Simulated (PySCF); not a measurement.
# [MnH3]-: doublet, from a trigonal pyramidal start

The task is one start of a wider search on [MnH3]-: the doublet, from a trigonal pyramidal start. It is relaxed, tested by its Hessian and followed downhill if it is a saddle.

The runs use PySCF 2.14.0; PBE0, basis Mn def2-TZVPD, H def2-TZVPD, no relativity, density fitting.

### 1 The starting structure

4 atoms, charge -1, spin multiplicity 2.

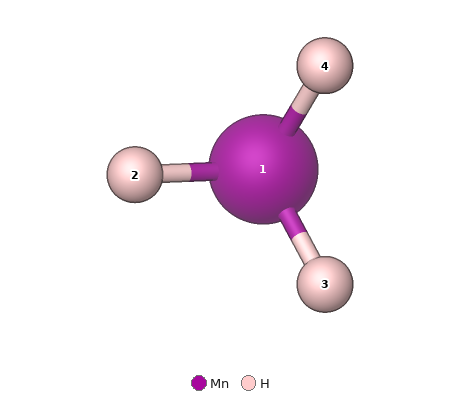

As it starts; manganese purple, hydrogen pink; atoms are numbered from 1 in the order of the file.

```xyz
4
charge -1 multiplicity 2
Mn    0.0000    0.0000    0.0000
H     1.3333    0.0000    0.7089
H    -0.6666    1.1546    0.7089
H    -0.6666   -1.1546    0.7089
```

### 2 First SCF at the start

One driver script runs all steps and calls PySCF; scf.py shows how it sets up the SCF of each step. The optimiser is the driver's own. After this first run the driver tries any further starts and a stability analysis.

Contents of scf.py:

```python
from pyscf import gto, scf, dft
mol = gto.M(atom='''
Mn     0.000000     0.000000     0.000000
H      1.333300     0.000000     0.708900
H     -0.666600     1.154600     0.708900
H     -0.666600    -1.154600     0.708900''',
    basis={'Mn': 'def2-TZVPD', 'H': 'def2-TZVPD'},
    charge=-1, spin=1)
mf = dft.UKS(mol, xc='PBE0')
mf.grids.atom_grid = (50, 194)
aux = {'Mn': 'def2-universal-JKFIT', 'H': 'def2-universal-JKFIT'}
mf = mf.density_fit(auxbasis=aux)
mf.conv_tol = 1e-08
mf.diis_space = 10
mf.max_cycle = 60
mf.init_guess = 'minao'
mf.verbose = 4
mf.kernel()
```

Command:

```bash
> OMP_NUM_THREADS=2 python axn.py task.json out
```

Log:

```text
init E= -1151.25878362938
[... the frontier-level lines of each cycle are left out ...]
cycle= 1 E= -1143.35041091075  delta_E= 7.91  |g|= 3.79  |ddm|= 4.77
cycle= 2 E= -1128.23423202388  delta_E= 15.1  |g|= 9.31  |ddm|= 9.76
cycle= 3 E= -1140.70277259465  delta_E= -12.5  |g|= 6.39  |ddm|= 4.45
cycle= 4 E= -1143.51589314448  delta_E= -2.81  |g|=  5.7  |ddm|= 3.34
cycle= 5 E= -1143.38740806974  delta_E= 0.128  |g|= 5.69  |ddm|= 0.184
cycle= 6 E= -1147.88974136237  delta_E= -4.5  |g|= 4.03  |ddm|= 1.49
cycle= 7 E= -1151.04985822204  delta_E= -3.16  |g|= 2.29  |ddm|= 0.769
cycle= 8 E= -1151.45362010585  delta_E= -0.404  |g|= 1.87  |ddm|= 0.42
cycle= 9 E= -1151.93968493862  delta_E= -0.486  |g|=  1.3  |ddm|= 0.256
cycle= 10 E= -1152.39442037365  delta_E= -0.455  |g|= 0.26  |ddm|= 0.532
cycle= 11 E= -1152.41789916607  delta_E= -0.0235  |g|= 0.0671  |ddm|= 0.199
cycle= 12 E= -1152.41992329563  delta_E= -0.00202  |g|= 0.0224  |ddm|= 0.0523
cycle= 13 E= -1152.42083366999  delta_E= -0.00091  |g|= 0.0106  |ddm|= 0.0386
cycle= 14 E= -1152.42180444143  delta_E= -0.000971  |g|= 0.0109  |ddm|= 0.0458
cycle= 15 E= -1152.42135259488  delta_E= 0.000452  |g|= 0.0104  |ddm|= 0.0217
cycle= 16 E= -1152.41897162098  delta_E= 0.00238  |g|= 0.0136  |ddm|= 0.141
cycle= 17 E= -1152.41763363865  delta_E= 0.00134  |g|= 0.0207  |ddm|= 0.177
cycle= 18 E= -1152.41776370073  delta_E= -0.00013  |g|= 0.0106  |ddm|= 0.00687
cycle= 19 E= -1152.41779696884  delta_E= -3.33e-05  |g|= 0.00119  |ddm|= 0.0302
cycle= 20 E= -1152.41779933069  delta_E= -2.36e-06  |g|= 0.00084  |ddm|= 0.00829
cycle= 21 E= -1152.41780008346  delta_E= -7.53e-07  |g|= 0.000147  |ddm|= 0.00243
cycle= 22 E= -1152.41780019216  delta_E= -1.09e-07  |g|= 0.000123  |ddm|= 0.00112
cycle= 23 E= -1152.41780021018  delta_E= -1.8e-08  |g|= 5.48e-05  |ddm|= 0.000272
cycle= 24 E= -1152.41780021752  delta_E= -7.34e-09  |g|= 3.46e-05  |ddm|= 0.000164
Extra cycle  E= -1152.41780022289  delta_E= -5.37e-09  |g|= 8.61e-05  |ddm|= 0.000123
converged SCF energy = -1152.41780022289  <S^2> = 0.83012472  2S+1 = 2.078581
```

This step, with its further starts and checks, ran for 26 s (2 threads of Arm Neoverse V2, shared host).

Energies from each starting density:

| start | energy (Eh) |
| --- | --- |
| the minimal-basis guess | -1152.417800 |
| a thermally smeared density | -1152.432270 |
| a smeared PBE density | -1152.429641 |

This is not the lowest solution: one lies 38.0 kJ/mol lower, at -1152.43227 Eh, and the relaxation starts from that.

### 3 Trigonal pyramidal start, doublet: relaxation

The program finds C3v symmetry in the start, which this walk keeps. The walk stops when the largest gradient is under 0.0003 Eh/bohr and the energy has settled too.

scf.py: that of step 2 with these lines changed.

```diff
@@ -3,4 +3,4 @@
-Mn     0.000000     0.000000     0.000000
-H      1.333300     0.000000     0.708900
-H     -0.666600     1.154600     0.708900
-H     -0.666600    -1.154600     0.708900''',
+Mn    -0.000001     0.000000    -0.036979
+H      1.333253     0.000000     0.671900
+H     -0.666610     1.154621     0.671932
+H     -0.666610    -1.154621     0.671932''',
@@ -16 +15,0 @@
-mf.init_guess = 'minao'
```

Steps of the walk:

| step | energy (Eh) | change (kJ/mol) | largest symmetric gradient (Eh/bohr) |
| --- | --- | --- | --- |
| 0 | -1152.432271 | 0.00 | 0.03409 |
| 1 | -1152.443315 | -29.00 | 0.02543 |
| 2 | -1152.463433 | -81.82 | 0.01778 |
| 3 | -1152.466829 | -90.73 | 0.01850 |
| 4 | -1152.467589 | -92.73 | 0.01684 |
| 5 | -1152.471419 | -102.79 | 0.00383 |
| 6 | -1152.471667 | -103.44 | 0.00084 |
| 7 | -1152.471682 | -103.47 | 0.00025 |
| 8 | -1152.471683 | -103.48 | 0.00001 |

The walk took 12 s.

Positions (Å) and forces (eV/Å) along the way:

```
step 0
Mn   0.000   0.000  -0.037   0.001   0.000  -1.263
H    1.333   0.000   0.672   1.753   0.000   0.420
H   -0.667   1.155   0.672  -0.877   1.518   0.421
H   -0.667  -1.155   0.672  -0.877  -1.518   0.421
step 1
Mn   0.000   0.000  -0.003   0.002   0.000  -0.389
H    1.407   0.000   0.661   1.306   0.000   0.130
H   -0.703   1.218   0.661  -0.654   1.133   0.130
H   -0.703  -1.218   0.661  -0.654  -1.133   0.130
step 4
Mn   0.000   0.000   0.230   0.000   0.000   0.866
H    1.727   0.000   0.583  -0.322   0.000  -0.290
H   -0.864   1.496   0.583   0.161  -0.280  -0.288
H   -0.864  -1.496   0.583   0.161   0.280  -0.288
step 8
Mn   0.000   0.000   0.426  -0.001   0.000   0.000
H    1.714   0.000   0.518   0.000   0.000  -0.001
H   -0.857   1.485   0.518   0.001   0.000   0.001
H   -0.857  -1.485   0.518   0.001   0.000   0.001
```

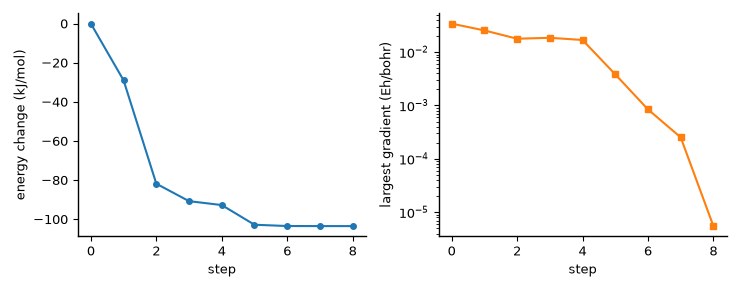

How energy and gradient fall.

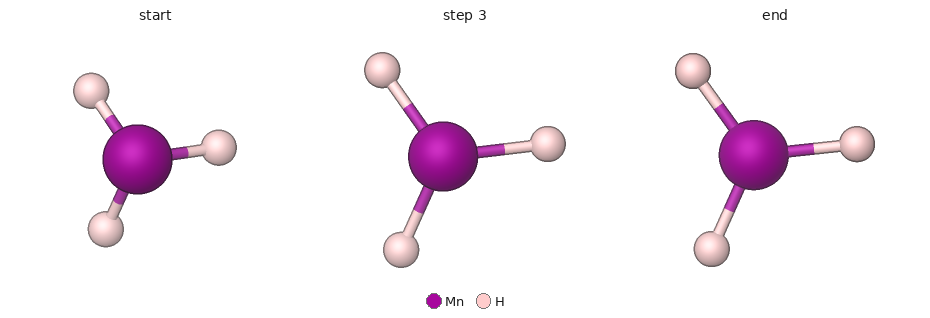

Start and end of the relaxation, with a step between.

End point (C3v, 8 steps, 103.5 kJ/mol gained): Mn–H 1.717 Å (×3); H–Mn–H 119.7° (×3).

### 4 Vibrations and properties at this point

On the finer grid the gradient is checked again; gradients at displacements of ±0.02 bohr then give force constants and infrared intensities.

scf.py: that of step 3 with these lines changed.

```diff
@@ -3,4 +3,4 @@
-Mn    -0.000001     0.000000    -0.036979
-H      1.333253     0.000000     0.671900
-H     -0.666610     1.154621     0.671932
-H     -0.666610    -1.154621     0.671932''',
+Mn    -0.000000    -0.000000    -0.004770
+H      1.714292     0.000000     0.086649
+H     -0.857144     1.484619     0.086690
+H     -0.857144    -1.484619     0.086690''',
@@ -10 +10 @@
-mf.grids.atom_grid = (50, 194)
+mf.grids.atom_grid = (75, 302)
@@ -13 +13 @@
-mf.conv_tol = 1e-08
+mf.conv_tol = 1e-10
```

The driver hands on the density of the step before, so the log starts near convergence.

Log of the central SCF (cycles and frontier levels):

```text
init E= -1152.47173167157
[... the frontier-level lines of each cycle are left out ...]
cycle= 1 E= -1152.47173167157  delta_E= 5e-12  |g|= 8.36e-07  |ddm|= 2.4e-06
Extra cycle  E= -1152.47173167158  delta_E= -7.73e-12  |g|= 1.23e-06  |ddm|= 2.35e-06
converged SCF energy = -1152.47173167158  <S^2> = 2.6256959  2S+1 = 3.3915754
```

The whole step took 27 s.

Geometry: C3v; Mn–H 1.717 Å (×3); H–Mn–H 119.7° (×3).

Modes, for the most abundant isotopes:

```tsv
symmetry	ω (cm⁻¹)	IR (km/mol)	μ (u)
e	432	224	1.03
a1	491	372	1.06
e	1371	1757	1.04
a1	1455	7.0	1.01
```

Every mode is real; the point is a minimum.

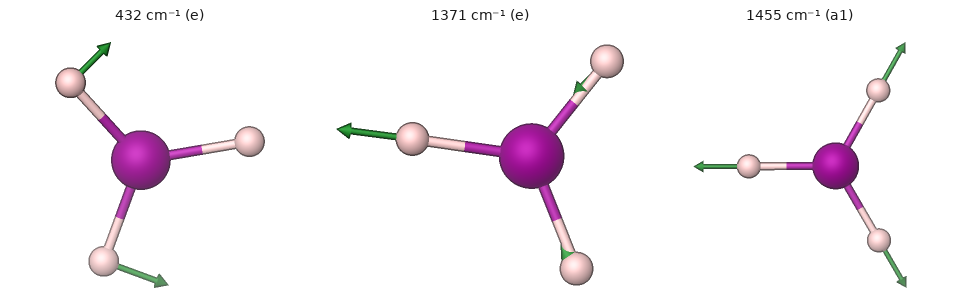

Displacements of 3 of the modes, as arrows (one member where a mode is degenerate).

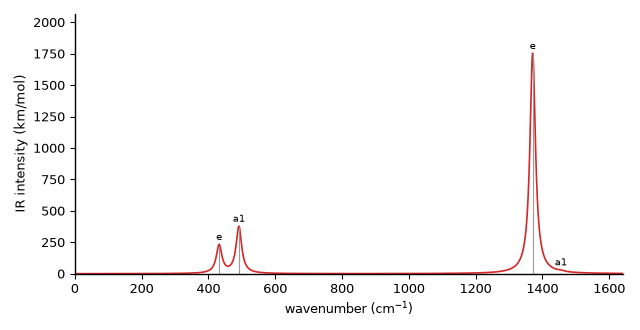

The harmonic infrared spectrum (widths in cm⁻¹). Lines are broadened to a width of 20 cm⁻¹ (Lorentzian).

Constants and moments:

```yaml
Dipole_moment_about_the_centre_of_mass: 0.59 D
Highest_occupied_level: -0.87 eV
Lowest_empty_level: 3.69 eV
Rotational_constants: 3.774, 3.774, 1.897 cm⁻¹
Zero-point_energy: 33.2 kJ/mol
Principal_polarisabilities: 53.0, 66.4, 66.4 bohr³
Principal_traceless_quadrupole_moments_about_the_centre_of_mass: -5.91, -5.91, 11.82 D Å
Entropy_at_298.15_K_and_1_bar_electronic_part_spin_only: 236.4 J/(mol K)
Heat_capacity_Cp_at_298.15_K: 51.6 J/(mol K)
Enthalpy_at_298.15_K_above_0_K: 12.05 kJ/mol
Rotational_symmetry_number: 3
Spin_squared_⟨S²⟩: 2.626
```

Populations by atom (charges in e):

```
  atom  Mulliken  Löwdin  polar tensor  spin (Mulliken)  Mayer order to Mn1
   Mn1     -0.65   -0.20          0.47             1.12                   –
H2,3,4     -0.12   -0.27         -0.49            -0.04                0.96
```

Outer orbital energies (eV). α occupied: -50.67, -50.66, -3.80, -3.12, -3.11, -1.94, -1.15, -1.14; empty: 3.69, 3.69, 3.70, 5.37. β occupied: -49.49, -49.49, -48.93, -3.44, -2.75, -2.75, -0.87, -0.87; empty: 3.79, 4.06, 4.07, 4.21.

Mulliken populations on Mn1: s 7.13, p 13.01, d 5.50, f 0.00.

### 5 Outcome

| quantity | value |
| --- | --- |
| minimum | broken-symmetry (Ms = 1/2), C3v |
| geometry | Mn–H 1.717 Å (×3); H–Mn–H 119.7° (×3) |
| wavenumbers (cm⁻¹) | 432 (e), 491 (a1), 1371 (e), 1455 (a1) |
| dipole moment (centre of mass) | 0.59 D |
| highest occupied, lowest empty level (either spin) | -0.87, 3.69 eV |
| polar-tensor charge of Mn1 | +0.47 e |
| zero-point energy | 33.2 kJ/mol |
| entropy at 298.15 K | 236.4 J/(mol K) |
| ⟨S²⟩ | 2.626 |

What this shows: The trigonal pyramidal start keeps its C3v symmetry and ends in a minimum. The determinant is spin-contaminated (⟨S²⟩ = 2.63 against 0.75), so it is no pure spin state. In the infrared the band at 1371 cm⁻¹ (e, stretch) leads. The first SCF alone would have been 38 kJ/mol too high. Only this shape and spin were tried, so other structures or states may lie lower. The determinant is spin-contaminated (⟨S²⟩ = 2.63, pure value 0.75). One determinant may miss the lowest occupation of an open d or f shell.

The search up to here took 64 s.
